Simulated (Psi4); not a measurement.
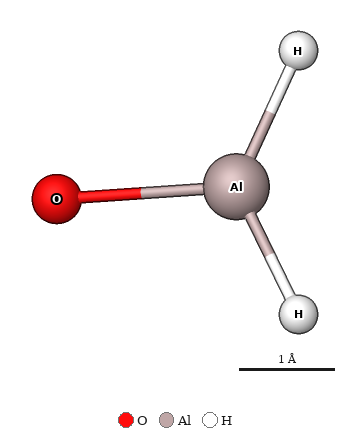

*The structure as given in the input (ball-and-stick view, seen at a tilt). Sticks mark near contacts.*

# Single-point calculation of AlH₂O (part 1 of 2)

System: AlH₂O, multiplicity 2.
Method: CCSD(T)/def2-SVP, UHF (Psi4 1.11).

### The input (alh2o.in)
```
memory 1600 MB

molecule {
  0 2
  O
  Al 1 R2
  H 2 R3 1 A3
  H 2 R4 3 A4 1 D4

  R2 = 1.9864
  R3 = 1.578466
  A3 = 115.84473
  R4 = 1.578395
  A4 = 128.30893
  D4 = -179.98752
  units angstrom
  symmetry c1
}

set {
  basis           def2-SVP
  reference       uhf
  num_frozen_docc 6
  scf_type        pk
}

set reference uhf
set stability_analysis follow
set max_attempts 5
energy("scf")
set stability_analysis none
set guess read
set guess_mix false

e_tot = energy("ccsd(t)")
```

Launched with:
```bash
psi4 -i alh2o.in -o alh2o.out -n 1
```

### The program's output
```
Psi4 1.11 release

   => Loading Basis Set <=

    Name: DEF2-SVP
    Role: ORBITAL
    Keyword: BASIS

         ---------------------------------------------------------
                                   SCF
                              UHF Reference
                        1 Threads,   1525 MiB Core
         ---------------------------------------------------------

  ==> Geometry <==

    Molecular point group: c1
    Full point group: C1

    Geometry (in Angstrom), charge = 0, multiplicity = 2:

       Center              X                  Y                   Z               Mass
    ------------   -----------------  -----------------  -----------------  -----------------
         O           -0.000006042949     0.000001864729    -1.311052442534    15.994914619570
         AL          -0.000006042949     0.000001864729     0.675347557466    26.981538530000
         H           -0.000006042949    -1.420583942911     1.363454290677     1.007825032230
         H            0.000263731055     1.420504425717     1.363463229044     1.007825032230

  Running in c1 symmetry.

  Rotational constants: A =      4.14450  B =      0.38712  C =      0.35405 [cm^-1]
  Rotational constants: A = 124248.90270  B =  11605.56766  C =  10614.14501 [MHz]
  Nuclear repulsion =   39.404359514615869

  Charge       = 0
  Multiplicity = 2
  Electrons    = 23
  Nalpha       = 12
  Nbeta        = 11

  ==> Algorithm <==

  SCF Algorithm Type is PK.
  DIIS enabled.
  MOM disabled.
  Fractional occupation disabled.
  Guess Type is SAD.
  Energy threshold   = 1.00e-06
  Density threshold  = 1.00e-06
  Integral threshold = 1.00e-12

  ==> Primary Basis <==

  Basis Set: DEF2-SVP
    Blend: DEF2-SVP
    Number of shells: 20
    Number of basis functions: 42
    Number of Cartesian functions: 44
    Spherical Harmonics?: true
    Max angular momentum: 2

  ==> Integral Setup <==

  Using in-core PK algorithm.
   Calculation information:
      Number of atoms:                   4
      Number of AO shells:              20
      Number of primitives:             40
      Number of atomic orbitals:        44
      Number of basis functions:        42

      Integral cutoff                 1.00e-12
      Number of threads:                 1

  Performing in-core PK
  Using 816312 doubles for integral storage.
  We computed 21808 shell quartets total.
  Whereas there are 22155 unique shell quartets.

  ==> DiskJK: Disk-Based J/K Matrices <==

    J tasked:                  Yes
    K tasked:                  Yes
    wK tasked:                  No
    Memory [MiB]:             1144
    Schwarz Cutoff:          1E-12

  Minimum eigenvalue in the overlap matrix is 4.8473981415E-02.
  Reciprocal condition number of the overlap matrix is 1.4087256053E-02.
    Using symmetric orthogonalization.

  ==> Pre-Iterations <==

  SCF Guess: Superposition of Atomic Densities via on-the-fly atomic UHF (no occupation information).

   -------------------------
    Irrep   Nso     Nmo
   -------------------------
     A         42      42
   -------------------------
    Total      42      42
   -------------------------

  ==> Iterations <==

                        Total Energy        Delta E     RMS |[F,P]|

   @UHF iter SAD:  -316.46061770755097   -3.16461e+02   0.00000e+00
   @UHF iter   1:  -317.27279954968742   -8.12182e-01   1.66780e-02 ADIIS/DIIS
   @UHF iter   2:  -316.39171879727331    8.81081e-01   3.57523e-02 ADIIS/DIIS
   @UHF iter   3:  -317.67195212906074   -1.28023e+00   6.52127e-03 ADIIS/DIIS
   @UHF iter   4:  -317.74283346705153   -7.08813e-02   3.01601e-03 ADIIS/DIIS
   @UHF iter   5:  -317.76313192493927   -2.02985e-02   7.82754e-04 ADIIS/DIIS
   @UHF iter   6:  -317.76371451408841   -5.82589e-04   4.32622e-04 ADIIS/DIIS
   @UHF iter   7:  -317.76429587296610   -5.81359e-04   1.18372e-04 ADIIS/DIIS
   @UHF iter   8:  -317.76435547720712   -5.96042e-05   8.00572e-05 DIIS
   @UHF iter   9:  -317.76437047379892   -1.49966e-05   1.83275e-05 DIIS
   @UHF iter  10:  -317.76437170869144   -1.23489e-06   1.16016e-05 DIIS
   @UHF iter  11:  -317.76437209381379   -3.85122e-07   2.65289e-06 DIIS
   @UHF iter  12:  -317.76437212743167   -3.36179e-08   1.12839e-06 DIIS
   @UHF iter  13:  -317.76437213276205   -5.33038e-09   2.07345e-07 DIIS
  Energy and wave function converged.

    Wavefunction stable under totally symmetric rotations.
    Lowest totally symmetric eigenvalue: 0.006256
    Lowest UHF->UHF stability eigenvalues:
       A 0.006256

    Stability analysis over.

  ==> Post-Iterations <==

   @Spin Contamination Metric:   9.380056186E-03
   @S^2 Expected:                7.500000000E-01
   @S^2 Observed:                7.593800562E-01
   @S   Expected:                5.000000000E-01
   @S   Observed:                5.000000000E-01

    Orbital Energies [Eh]
    ---------------------

    Alpha Occupied:

       1A    -58.499732     2A    -20.570589     3A     -4.930133
       4A     -3.249897     5A     -3.246281     6A     -3.245168
       7A     -1.249392     8A     -0.590046     9A     -0.583994
      10A     -0.498621    11A     -0.496284    12A     -0.459147

    Alpha Virtual:

      13A      0.041163    14A      0.114658    15A      0.128788
      16A      0.210714    17A      0.213556    18A      0.414415
      19A      0.456384    20A      0.495521    21A      0.565312
      22A      0.612575    23A      0.619609    24A      0.652985
      25A      0.749558    26A      0.990633    27A      1.017176
      28A      1.250175    29A      1.259931    30A      1.288698
      31A      1.560314    32A      1.752531    33A      1.791505
      34A      1.834870    35A      1.868011    36A      2.254390
      37A      2.387325    38A      2.954260    39A      2.955256
      40A      3.000960    41A      3.041251    42A      3.253566

    Beta Occupied:

       1A    -58.500255     2A    -20.529381     3A     -4.931008
       4A     -3.250505     5A     -3.246734     6A     -3.246729
       7A     -1.080585     8A     -0.573795     9A     -0.461501
      10A     -0.457180    11A     -0.442658

    Beta Virtual:

      12A      0.042002    13A      0.104699    14A      0.120364
      15A      0.131275    16A      0.214780    17A      0.293223
      18A      0.418592    19A      0.453930    20A      0.497924
      21A      0.564085    22A      0.611073    23A      0.619403
      24A      0.656802    25A      0.758518    26A      0.995373
      27A      1.025801    28A      1.283068    29A      1.316499
      30A      1.431264    31A      1.598306    32A      1.753137
      33A      1.800627    34A      1.835439    35A      1.869428
      36A      2.256822    37A      2.389644    38A      3.064473
      39A      3.075511    40A      3.076359    41A      3.119350
      42A      3.306860

    Final Occupation by Irrep:
              A
    DOCC [    11 ]
    SOCC [     1 ]
    NA   [    12 ]
    NB   [    11 ]

  @UHF Final Energy:  -317.76437213276205

   => Energetics <=

    Nuclear Repulsion Energy =             39.4043595146158694
    One-Electron Energy =                -519.9978375332609630
    Two-Electron Energy =                 162.8291058858830525
    Total Energy =                       -317.7643721327620483

  UHF NO Occupations:
  HONO-2 :   10  A 1.9986426
  HONO-1 :   11  A 1.9975470
  HONO-0 :   12  A 1.0000000
  LUNO+0 :   13  A 0.0024530
  LUNO+1 :   14  A 0.0013574
  LUNO+2 :   15  A 0.0008233
  LUNO+3 :   16  A 0.0000569

Computation Completed

Properties will be evaluated at   0.000000,   0.000000,   0.000000 [a0]

Properties computed using the SCF density matrix

 Multipole Moments:

 ------------------------------------------------------------------------------------
     Multipole            Electronic (a.u.)      Nuclear  (a.u.)        Total (a.u.)
 ------------------------------------------------------------------------------------

 L = 1.  Multiply by 2.5417464519 to convert [e a0] to [Debye]
 Dipole X            :         -0.0004481            0.0002472           -0.0002009
 Dipole Y            :          0.0001391           -0.0000763            0.0000629
 Dipole Z            :         -0.8674392            1.9237719            1.0563327
 Magnitude           :                                                    1.0563327

 ------------------------------------------------------------------------------------

	total time  =          2 seconds =       0.03 minutes

   => Loading Basis Set <=

    Name: DEF2-SVP
    Role: ORBITAL
    Keyword: BASIS

         ---------------------------------------------------------
                                   SCF
                              UHF Reference
                        1 Threads,   1525 MiB Core
         ---------------------------------------------------------

  ==> Geometry <==

    Molecular point group: c1
    Full point group: C1

    Geometry (in Angstrom), charge = 0, multiplicity = 2:

       Center              X                  Y                   Z               Mass
    ------------   -----------------  -----------------  -----------------  -----------------
         O           -0.000006042949     0.000001864729    -1.311052442534    15.994914619570
         AL          -0.000006042949     0.000001864729     0.675347557466    26.981538530000
         H           -0.000006042949    -1.420583942911     1.363454290677     1.007825032230
         H            0.000263731055     1.420504425717     1.363463229044     1.007825032230

  Running in c1 symmetry.

  Rotational constants: A =      4.14450  B =      0.38712  C =      0.35405 [cm^-1]
  Rotational constants: A = 124248.90270  B =  11605.56766  C =  10614.14501 [MHz]
  Nuclear repulsion =   39.404359514615869

  Charge       = 0
  Multiplicity = 2
  Electrons    = 23
  Nalpha       = 12
  Nbeta        = 11

  ==> Algorithm <==

  SCF Algorithm Type is PK.
  DIIS enabled.
  MOM disabled.
  Fractional occupation disabled.
  Guess Type is READ.
  Energy threshold   = 1.00e-08
  Density threshold  = 1.00e-08
  Integral threshold = 1.00e-12

  ==> Primary Basis <==

  Basis Set: DEF2-SVP
    Blend: DEF2-SVP
    Number of shells: 20
    Number of basis functions: 42
    Number of Cartesian functions: 44
    Spherical Harmonics?: true
    Max angular momentum: 2

   => Loading Basis Set <=

    Name: DEF2-SVP
    Role: ORBITAL
    Keyword: BASIS

  Reading orbitals from file scr/alh2o.default.4101106.180.npy, no projection.

  ==> Integral Setup <==

  Using in-core PK algorithm.
   Calculation information:
      Number of atoms:                   4
      Number of AO shells:              20
      Number of primitives:             40
      Number of atomic orbitals:        44
      Number of basis functions:        42

      Integral cutoff                 1.00e-12
      Number of threads:                 1

  Performing in-core PK
  Using 816312 doubles for integral storage.
  We computed 21808 shell quartets total.
  Whereas there are 22155 unique shell quartets.

  ==> DiskJK: Disk-Based J/K Matrices <==

    J tasked:                  Yes
    K tasked:                  Yes
    wK tasked:                  No
    Memory [MiB]:             1144
    Schwarz Cutoff:          1E-12

  Minimum eigenvalue in the overlap matrix is 4.8473981415E-02.
  Reciprocal condition number of the overlap matrix is 1.4087256053E-02.
    Using symmetric orthogonalization.

  ==> Pre-Iterations <==

  SCF Guess: Orbitals guess was supplied from a previous computation.

   -------------------------------------------------------
    Irrep   Nso     Nmo     Nalpha   Nbeta   Ndocc  Nsocc
   -------------------------------------------------------
     A         42      42      12      11      11       1
   -------------------------------------------------------
    Total      42      42      12      11      11       1
   -------------------------------------------------------

  ==> Iterations <==

                        Total Energy        Delta E     RMS |[F,P]|

   @UHF iter   0:  -317.76437213292616   -3.17764e+02   5.83810e-08
   @UHF iter   1:  -317.76437213293519   -9.03810e-12   3.57478e-08 DIIS
   @UHF iter   2:  -317.76437213293877   -3.58114e-12   2.33651e-08 DIIS
   @UHF iter   3:  -317.76437213294196   -3.18323e-12   6.90956e-09 DIIS
  Energy and wave function converged.

  ==> Post-Iterations <==

   @Spin Contamination Metric:   9.380649537E-03
   @S^2 Expected:                7.500000000E-01
   @S^2 Observed:                7.593806495E-01
   @S   Expected:                5.000000000E-01
   @S   Observed:                5.000000000E-01

    Orbital Energies [Eh]
    ---------------------

    Alpha Occupied:

       1A    -58.499732     2A    -20.570590     3A     -4.930133
       4A     -3.249897     5A     -3.246281     6A     -3.245168
       7A     -1.249393     8A     -0.590046     9A     -0.583994
      10A     -0.498621    11A     -0.496286    12A     -0.459148

    Alpha Virtual:

      13A      0.041163    14A      0.114658    15A      0.128787
      16A      0.210714    17A      0.213556    18A      0.414415
      19A      0.456384    20A      0.495521    21A      0.565312
      22A      0.612575    23A      0.619608    24A      0.652985
      25A      0.749558    26A      0.990632    27A      1.017175
      28A      1.250175    29A      1.259931    30A      1.288697
      31A      1.560314    32A      1.752531    33A      1.791505
      34A      1.834869    35A      1.868010    36A      2.254389
      37A      2.387325    38A      2.954260    39A      2.955255
      40A      3.000960    41A      3.041251    42A      3.253566

    Beta Occupied:

       1A    -58.500255     2A    -20.529381     3A     -4.931008
       4A     -3.250505     5A     -3.246734     6A     -3.246729
       7A     -1.080585     8A     -0.573795     9A     -0.461501
      10A     -0.457181    11A     -0.442655

    Beta Virtual:
```

Timing: the Psi4 run behind this (4 atoms in its input, 3 SCF iterations) needed 6.9 s on one thread of Intel Xeon Platinum 8259CL (Skylake/Cascade Lake). The host was shared with other jobs, which can slow a run.
